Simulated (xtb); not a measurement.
# SiH2F (SMILES F[SiH2]): GFN1-xTB

What is the vertical ionisation energy of SiH2F at GFN1-xTB? 

The calculation is run with xtb 6.7.1.

6 further runs of the same task are left out: 1 for a known fault of the program, 1 that didn't finish, 4 set aside as unsound or not needed.

**1. Starting point**

SiH2F has 4 atoms, charge 0, and is taken as a doublet. As SMILES, `F[SiH2]`. The shape is that of a GFN2-xTB optimisation.

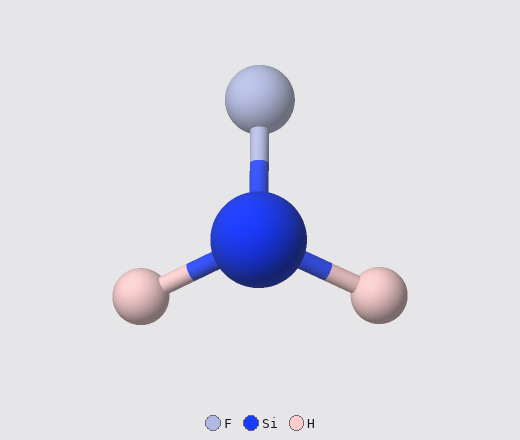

Viewed from a chosen angle; fluorine light blue, silicon blue, hydrogen pink.

**2. Energy and forces at GFN1-xTB**

File geom.xyz:

```xyz
4

F      1.20559     0.64754    -0.42551
Si    -0.12215    -0.26492    -0.24687
H     -1.21993     0.67852    -0.26164
H      0.13649    -1.06114     0.93402
```

On the command line:

```
$ xtb geom.xyz --grad -u 1 --json --gfn1 | tee out.txt
```

Log (excerpt; [...] marks lines left out):

```text
* xtb version 6.7.1
[...]
[WARNING] Please study the warnings concerning your input carefully
-1- prog_main_parseArguments: The use of '--gfn1' is discouraged, please use '--gfn 1' next time
########################################################################
[...]
          :  # basis functions                  18          :
[...]
          :  # electrons                        13          :
[...]
          :  Hamiltonian                  GFN1-xTB          :
[...]
          :  net charge                          0          :
          :  unpaired electrons                  1          :
[...]
   *** convergence criteria satisfied after 8 iterations ***
[...]
         ::                     SUMMARY                     ::
         :::::::::::::::::::::::::::::::::::::::::::::::::::::
         :: total energy              -8.068317044183 Eh    ::
         :: gradient norm              0.030545132927 Eh/a0 ::
         :: HOMO-LUMO gap              3.420375367317 eV    ::
         ::.................................................::
         :: SCC energy                -8.097351244575 Eh    ::
         :: -> electrostatic           0.011948751167 Eh    ::
         :: repulsion energy           0.029585892765 Eh    ::
         :: dispersion energy         -0.000551692373 Eh    ::
         :: halogen bond corr.         0.000000000000 Eh    ::
         :: add. restraining           0.000000000000 Eh    ::
         :: total charge               0.000000000000 e     ::
         :::::::::::::::::::::::::::::::::::::::::::::::::::::
[...]
         7        1.0000           -0.3210989              -8.7375 (HOMO)
         8                         -0.1954024              -5.3172 (LUMO)
[...]
     #   Z sym  total        # sym  WBO       # sym  WBO       # sym  WBO
 ---------------------------------------------------------------------------
     1   9 F    1.329 --     2 Si   1.306
     2  14 Si   3.227 --     1 F    1.306     4 H    0.961     3 H    0.961
     3   1 H    1.011 --     2 Si   0.961
     4   1 H    1.011 --     2 Si   0.961
 ---------------------------------------------------------------------------
[...]
          | TOTAL ENERGY               -8.068317044183 Eh   |
          | GRADIENT NORM               0.030545132927 Eh/α |
          | HOMO-LUMO GAP               3.420375367317 eV   |
           -------------------------------------------------
[...]
```

Standard error:

```text
normal termination of xtb
```

Run time: 0.035 s. Hardware: 1 thread of Intel Xeon Platinum 8488C (Sapphire Rapids), shared host.

**3. The singlet cation: the charge distribution at GFN1-xTB**

File coord:

```
$coord
      2.278234918588      1.223673254740     -0.804097363290  f
     -0.230830046123     -0.500626244936     -0.466516688386  si
     -2.305333591215      1.282216970081     -0.494427943247  h
      0.257928718750     -2.005263979885      1.765041994923  h
$end
```

On the command line:

```
$ xtb coord --gfn 1 --vfukui --iterations 500 --chrg 1 -u 0 > xtb.out
```

Log:

```text
* xtb version 6.7.1
   ID    Z sym.   atoms
    1    9 f      1
    2   14 si     2
    3    1 h      3, 4

           -------------------------------------------------
          |                Calculation Setup                |
           -------------------------------------------------

          program call               : xtb coord --gfn 1 --vfukui --iterations 500 --chrg 1 -u 0
          coordinate file            : coord
          omp threads                :                     1

           -------------------------------------------------
          |                 G F N 1 - x T B                 |
           -------------------------------------------------

      * Hamiltonian:
        H0-scaling (s, p, d)           1.850000    2.250000    2.000000
        zeta-weighting                 0.000000
      * Dispersion:
        s8                             2.400000
        a1                             0.630000
        a2                             5.000000
        s9                             0.000000
      * Repulsion:
        kExp                           1.500000
        rExp                           1.000000
      * Coulomb:
        alpha                          2.000000
        third order                    atomic
        anisotropic                    false
      * Halogen bond correction:
        rad-scale                      1.300000
        damping                        0.440000

          ...................................................
          :                      SETUP                      :
          :.................................................:
          :  # basis functions                  18          :
          :  # atomic orbitals                  17          :
          :  # shells                            9          :
          :  # electrons                        12          :
          :  # halogen bonds                     0          :
          :  max. iterations                   500          :
          :  Hamiltonian                  GFN1-xTB          :
          :  restarted?                      false          :
          :  GBSA solvation                  false          :
          :  PC potential                    false          :
          :  electronic temp.          300.0000000     K    :
          :  accuracy                    1.0000000          :
          :  -> integral cutoff          0.2500000E+02      :
          :  -> integral neglect         0.1000000E-07      :
          :  -> SCF convergence          0.1000000E-05 Eh   :
          :  -> wf. convergence          0.2000000E-04 e    :
          :  Broyden damping             0.4000000          :
          :  net charge                          1          :
          :  unpaired electrons                  0          :
          ...................................................

 iter      E             dE          RMSdq      gap      omega  full diag
   1     -7.5638577 -0.756386E+01  0.718E+00    4.48       0.0  T
   2     -7.6249545 -0.610968E-01  0.356E+00    3.66       1.0  T
   3     -7.6245752  0.379314E-03  0.208E+00    3.93       1.0  T
   4     -7.6427410 -0.181658E-01  0.322E-01    3.61       1.0  T
   5     -7.6424722  0.268729E-03  0.314E-01    3.74       1.0  T
   6     -7.6427972 -0.324929E-03  0.225E-01    3.63       1.0  T
   7     -7.6431463 -0.349184E-03  0.157E-02    3.68       3.2  T
   8     -7.6431482 -0.187754E-05  0.325E-03    3.68      15.4  T
   9     -7.6431483 -0.680627E-07  0.112E-03    3.68      44.8  T
  10     -7.6431483 -0.885028E-08  0.898E-06    3.68    5567.9  T
  11     -7.6431483 -0.680345E-12  0.615E-08    3.68  100000.0  T

   *** convergence criteria satisfied after 11 iterations ***

         #    Occupation            Energy/Eh            Energy/eV
      -------------------------------------------------------------
         1        2.0000           -1.1124584             -30.2715
         2        2.0000           -0.8997788             -24.4842
         3        2.0000           -0.8164070             -22.2156
         4        2.0000           -0.8156702             -22.1955
         5        2.0000           -0.7948689             -21.6295
         6        2.0000           -0.7282609             -19.8170 (HOMO)
         7                         -0.5932066             -16.1420 (LUMO)
         8                         -0.4815102             -13.1026
         9                         -0.4622527             -12.5785
        10                         -0.4581787             -12.4677
        11                         -0.3243383              -8.8257
       ...                                ...                  ...
        17                          1.0147526              27.6128
      -------------------------------------------------------------
                  HL-Gap            0.1350542 Eh            3.6750 eV
             Fermi-level           -0.6607338 Eh          -17.9795 eV

 SCC (total)                   0 d,  0 h,  0 min,  0.003 sec
 SCC setup                      ...        0 min,  0.000 sec (  1.803%)
 Dispersion                     ...        0 min,  0.000 sec (  0.687%)
 classical contributions        ...        0 min,  0.000 sec (  0.331%)
 integral evaluation            ...        0 min,  0.000 sec ( 14.669%)
 iterations                     ...        0 min,  0.002 sec ( 60.839%)
 molecular gradient             ...        0 min,  0.001 sec ( 18.943%)
 printout                       ...        0 min,  0.000 sec (  2.470%)

         :::::::::::::::::::::::::::::::::::::::::::::::::::::
         ::                     SUMMARY                     ::
         :::::::::::::::::::::::::::::::::::::::::::::::::::::
         :: total energy              -7.614114098730 Eh    ::
         :: gradient norm              0.066667079499 Eh/a0 ::
         :: HOMO-LUMO gap              3.675012313578 eV    ::
         ::.................................................::
         :: SCC energy                -7.643148299121 Eh    ::
         :: -> electrostatic           0.120058936815 Eh    ::
         :: repulsion energy           0.029585892764 Eh    ::
         :: dispersion energy         -0.000551692373 Eh    ::
         :: halogen bond corr.         0.000000000000 Eh    ::
         :: add. restraining           0.000000000000 Eh    ::
         :: total charge               1.000000000000 e     ::
         :::::::::::::::::::::::::::::::::::::::::::::::::::::

Fukui index Calculation

Run single point for reduced species

 iter      E             dE          RMSdq      gap      omega  full diag
   1     -8.0698788 -0.806988E+01  0.322E+00    3.04       0.0  T
   2     -8.0907110 -0.208321E-01  0.232E+00    3.40       1.0  T
   3     -8.0969852 -0.627427E-02  0.158E+00    3.38       1.0  T
   4     -8.0962836  0.701609E-03  0.550E-01    3.44       1.0  T
   5     -8.0973294 -0.104579E-02  0.887E-02    3.43       1.0  T
   6     -8.0973512 -0.217548E-04  0.306E-03    3.42      16.3  T
   7     -8.0973512 -0.314886E-07  0.321E-03    3.42      15.6  T
   8     -8.0973512 -0.283092E-07  0.109E-03    3.42      45.9  T
   9     -8.0973512 -0.518079E-08  0.863E-05    3.42     579.5  T
  10     -8.0973512 -0.343778E-10  0.604E-06    3.42    8275.1  T
     SCC iter.                  ...        0 min,  0.001 sec
     gradient                   ...        0 min,  0.001 sec

Run single point for oxidized species

 iter      E             dE          RMSdq      gap      omega  full diag
   1     -6.7612468 -0.676125E+01  0.260E+00    3.68       0.0  T
   2     -6.7672787 -0.603191E-02  0.213E+00    3.48       1.0  T
   3     -6.7736174 -0.633871E-02  0.140E+00    3.70       1.0  T
   4     -6.7780830 -0.446556E-02  0.396E-01    3.69       1.0  T
   5     -6.7781429 -0.599266E-04  0.724E-02    3.72       1.0  T
   6     -6.7781812 -0.382705E-04  0.477E-02    3.68       1.0  T
   7     -6.7782045 -0.232891E-04  0.167E-03    3.69      29.9  T
   8     -6.7782045 -0.135883E-07  0.262E-04    3.69     190.8  T
   9     -6.7782045 -0.458981E-09  0.127E-05    3.69    3927.2  T
  10     -6.7782045 -0.113509E-11  0.244E-06    3.69   20471.2  T
     SCC iter.                  ...        0 min,  0.001 sec
     gradient                   ...        0 min,  0.001 sec

Fukui functions:
     #        f(+)     f(-)     f(0)
     1f       0.134    0.127    0.131
     2si      0.493    0.233    0.363
     3h       0.186    0.320    0.253
     4h       0.186    0.320    0.253
           -------------------------------------------------
          |                Property Printout                |
           -------------------------------------------------

    * Orbital Energies and Occupations

         #    Occupation            Energy/Eh            Energy/eV
      -------------------------------------------------------------
         1        2.0000           -1.1124584             -30.2715
         2        2.0000           -0.8997788             -24.4842
         3        2.0000           -0.8164070             -22.2156
         4        2.0000           -0.8156702             -22.1955
         5        2.0000           -0.7948689             -21.6295
         6        2.0000           -0.7282609             -19.8170 (HOMO)
         7                         -0.5932066             -16.1420 (LUMO)
         8                         -0.4815102             -13.1026
         9                         -0.4622527             -12.5785
        10                         -0.4581787             -12.4677
        11                         -0.3243383              -8.8257
        12                         -0.3177270              -8.6458
        13                         -0.3010428              -8.1918
        14                         -0.2807048              -7.6384
        15                          0.0453184               1.2332
        16                          0.8465796              23.0366
        17                          1.0147526              27.6128
      -------------------------------------------------------------
                  HL-Gap            0.1350542 Eh            3.6750 eV
             Fermi-level           -0.6607338 Eh          -17.9795 eV

  Mulliken/CM5 charges         n(s)   n(p)   n(d)
     1f    -0.09826 -0.07990   1.750  5.348  0.000
     2si    0.81141  0.61530   1.456  1.064  0.669
     3h     0.14342  0.23230   0.857  0.000  0.000
     4h     0.14343  0.23230   0.857  0.000  0.000

Wiberg/Mayer (AO) data.
largest (>0.10) Wiberg bond orders for each atom

 ---------------------------------------------------------------------------
     #   Z sym  total        # sym  WBO       # sym  WBO       # sym  WBO
 ---------------------------------------------------------------------------
     1   9 f    1.537 --     2 si   1.496
     2  14 si   3.210 --     1 f    1.496     3 h    0.857     4 h    0.857
     3   1 h    0.975 --     2 si   0.857
     4   1 h    0.975 --     2 si   0.857
 ---------------------------------------------------------------------------

Topologies differ in total number of bonds
Writing topology from bond orders to xtbtopo.mol

 dipole moment from electron density (au)
     X       Y       Z
  -0.9169  -1.2135  -0.7253  total (Debye):    4.283

           -------------------------------------------------
          | TOTAL ENERGY               -7.614114098730 Eh   |
          | GRADIENT NORM               0.066667079499 Eh/α |
          | HOMO-LUMO GAP               3.675012313578 eV   |
           -------------------------------------------------

------------------------------------------------------------------------
------------------------------------------------------------------------
 total:
 * wall-time:     0 d,  0 h,  0 min,  0.012 sec
 *  cpu-time:     0 d,  0 h,  0 min,  0.012 sec
 * ratio c/w:     1.000 speedup
 SCF:
 * wall-time:     0 d,  0 h,  0 min,  0.003 sec
 *  cpu-time:     0 d,  0 h,  0 min,  0.003 sec
 * ratio c/w:     1.000 speedup
```

Standard error:

```text
normal termination of xtb
```

Run time: 0.034 s. Hardware: 1 thread of Intel Xeon Platinum 8488C (Sapphire Rapids), shared host.

Atomic charges (e):

| atom | Mulliken |
| --- | --- |
| F1 | -0.098 |
| Si2 | +0.811 |
| H3 | +0.143 |
| H4 | +0.143 |

**4. Outcome**

At GFN1-xTB:

```
                                          quantity         value
                       doublet SiH2F: total energy   -8.06832 Eh
                      doublet SiH2F: dipole moment        1.60 D
        doublet SiH2F: HOMO energy (partly filled)      -8.74 eV
                        doublet SiH2F: LUMO energy      -5.32 eV
                  doublet SiH2F: dispersion energy  -1.45 kJ/mol
           doublet SiH2F: largest force on an atom    1.283 eV/Å
                      singlet cation: total energy   -7.61411 Eh
                       singlet cation: HOMO energy     -19.82 eV
                       singlet cation: LUMO energy     -16.14 eV
                     singlet cation: HOMO–LUMO gap       3.68 eV
                 singlet cation: dispersion energy  -1.45 kJ/mol
vertical ionisation energy (to the singlet cation)     12.359 eV
```

What this shows: The vertical ionisation energy comes to 12.36 eV (1193 kJ/mol). The largest force (doublet SiH2F) is 1.28 eV/Å: the shape isn't a stationary point for this species at this level. Only the singlet of the ionised species was computed; a triplet could lie lower. xTB total energies overstate such differences by several eV unless an empirical shift is taken off; none is applied here. Mulliken charges (doublet SiH2F) run from -0.23 on F1 to +0.32 on Si2.
